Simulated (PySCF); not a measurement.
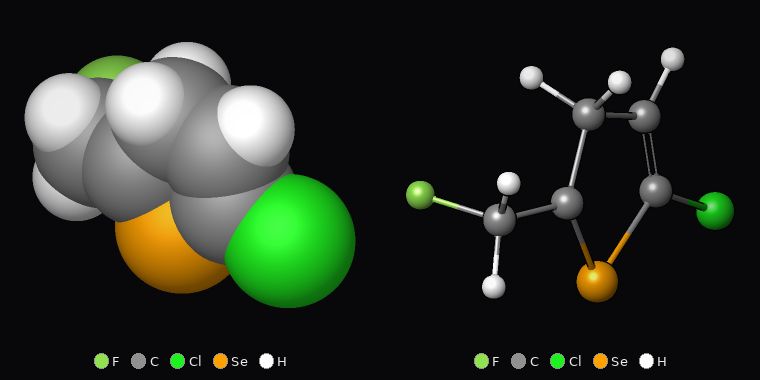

Two views of one molecule.

Charge 0, doublet. The computed structure is the end point of a GFN2-xTB optimisation. No frequency run is at hand to confirm it as a minimum.

> What is the molecular formula?

C5H5ClFSe, 13 atoms: 5 carbon, 5 hydrogen, 1 chlorine, 1 fluorine and 1 selenium.

> Give a SMILES string for it.

FC[C]1CC=C(Cl)[Se]1

> Give the symmetry (Schoenflies symbol).

C1.

> Does it have rings?

Independent rings (smallest set): 1 of 5 members.

> How many bonds of each kind are drawn?

5 C–H, 4 C–C, 2 C–Se, 1 C–F, 1 C–Cl.

The parts below concern this one geometry. Atoms keep their numbers from picture to picture.

**Geometry**

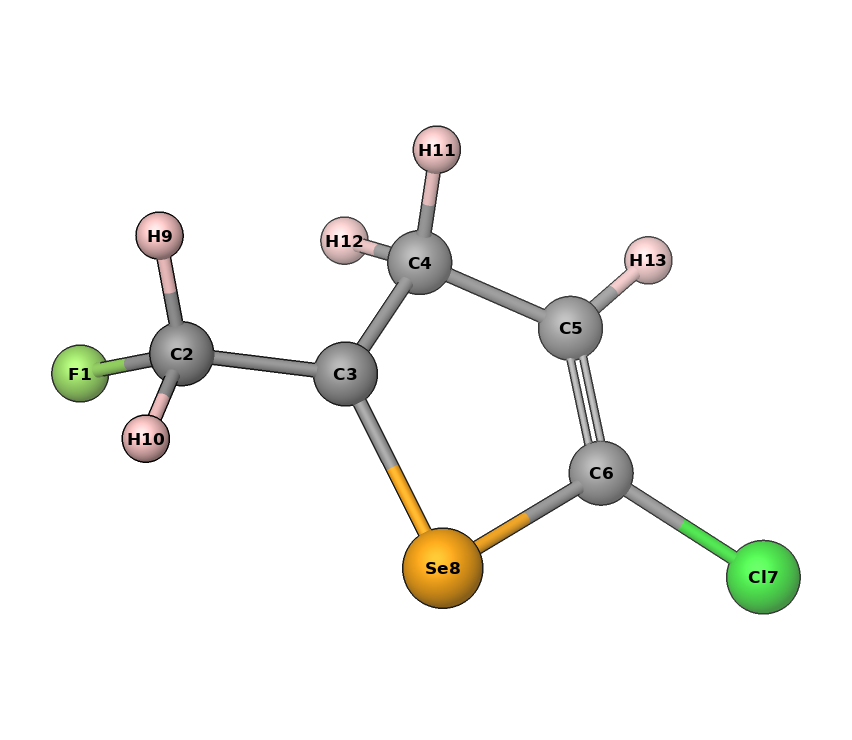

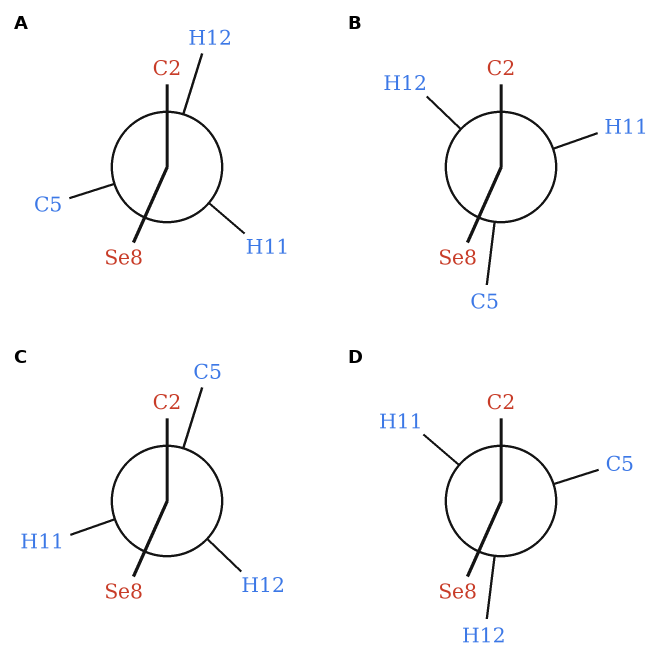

Distant atoms are faded towards the background colour. Bonds that would overlap in a projection are set slightly apart. No frequency run is at hand to confirm it as a minimum.

> Which Newman projection shows the view along C3–C4, with C3 in front?

B. The torsion angle Se8–C3–C4–C5 is −12°, synperiplanar (eclipsed).

**Electronic properties**

No frequency run is at hand to confirm it as a minimum. Method: UKS B3LYP, def2-TZVP-core on Se, pcH-1 on C Cl F H, non-relativistic (PySCF 2.14.0).

Predict the main results.

- ⟨S²⟩ of the determinant: 0.755
- isotropic g value: 2.00889

**Spin distribution**

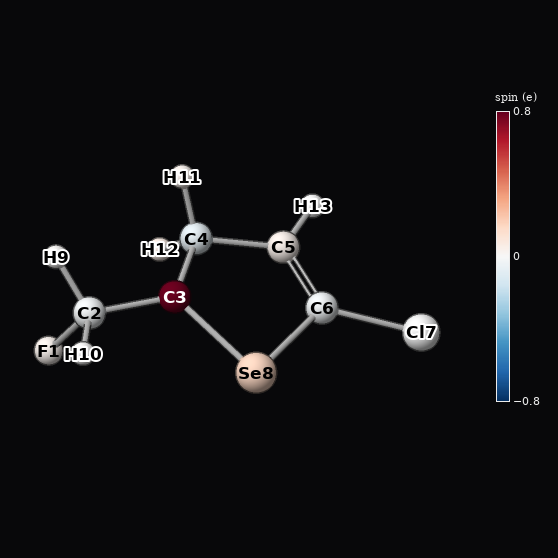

Atoms are coloured by their Mulliken spin populations. No frequency run is at hand to confirm it as a minimum. Method: UKS B3LYP, def2-TZVP-core on Se, pcH-1 on C Cl F H, non-relativistic (PySCF 2.14.0).

List the Mulliken spin populations.

```csv
atom,value (e)
F1,0.04
C2,−0.02
C3,0.79
C4,−0.07
C5,0.04
C6,−0.03
Cl7,0.00
Se8,0.16
H9,0.01
H10,0.00
H11,0.04
H12,0.06
H13,0.00
```

**Quadrupole coupling**

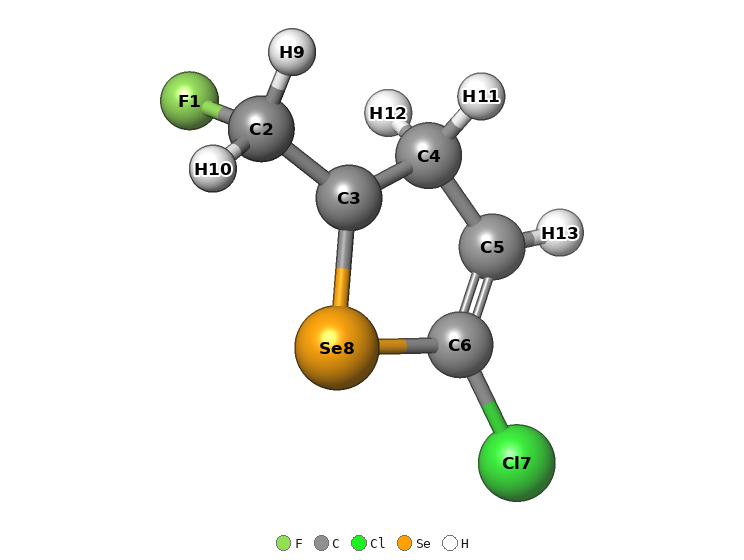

No frequency run is at hand to confirm it as a minimum. Electric field gradients from the ground-state density, UKS B3LYP, def2-TZVP-core on Se, pcH-1 on C Cl F H, non-relativistic (PySCF 2.14.0), non-relativistic apart from any core potentials.

Give the largest field-gradient component, the quadrupole coupling constant and the asymmetry for 35Cl at Cl7 (Q = −81.7 mb), 2H at H9 (Q = 2.86 mb), 2H at H10 (Q = 2.86 mb), 2H at H11 (Q = 2.86 mb), 2H at H12 (Q = 2.86 mb).

```json
{"atom": "Cl7", "V_zz (a.u.)": "3.967", "e²qQ/h (MHz)": "−76.1", "η": "0.06"}
{"atom": "H9", "V_zz (a.u.)": "0.279", "e²qQ/h (MHz)": "0.187", "η": "0.05"}
{"atom": "H10", "V_zz (a.u.)": "0.283", "e²qQ/h (MHz)": "0.190", "η": "0.04"}
{"atom": "H11", "V_zz (a.u.)": "0.287", "e²qQ/h (MHz)": "0.193", "η": "0.04"}
{"atom": "H12", "V_zz (a.u.)": "0.278", "e²qQ/h (MHz)": "0.187", "η": "0.03"}
```

Mulliken values depend strongly on the basis set. The geometry is semi-empirical. Around Se such bond lengths and angles can be off by a tenth of an ångström or more and by several degrees, and values that hang on the shape move with them.

Run time: the PySCF run behind this (13 atoms in its input) took 6 min of wall time on one thread (processor not recorded).
